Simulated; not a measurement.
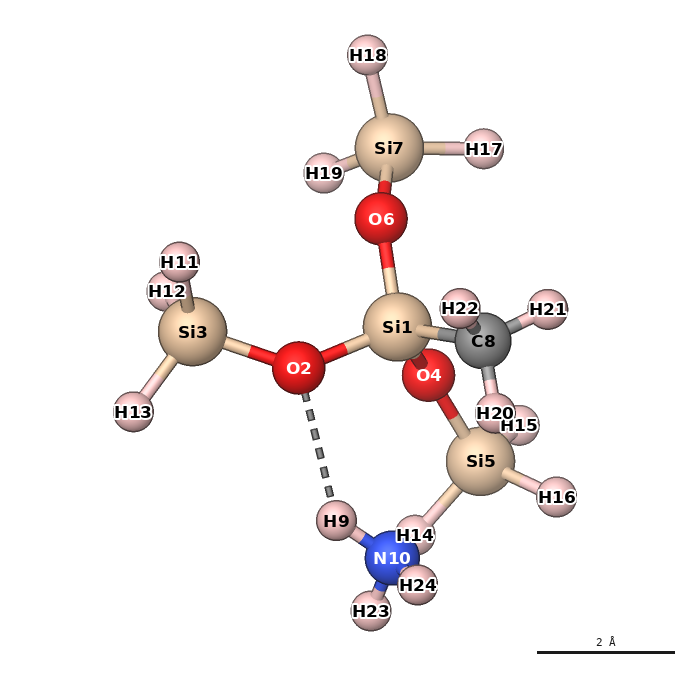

Broken lines mark hydrogen bonds. The geometry was computed by an optimisation with PBE0-D4/def2-TZVP.

Tabulate the hydrogen bonds (donors O, N, F, S, Cl) with their geometry.

| D–H···A | D–H (Å) | H···A (Å) | angle (°) | kind |
| --- | --- | --- | --- | --- |
| N10–H9···O2 | 1.01 | 2.31 | 134 | intermolecular |

The PBE0-D4/def2-TZVP run behind this (24 atoms in its input) took 5.6 min of wall time on one NVIDIA H100 GPU, with 4 threads of AMD EPYC 7R13. The host and GPU were shared, and the program was a development build.
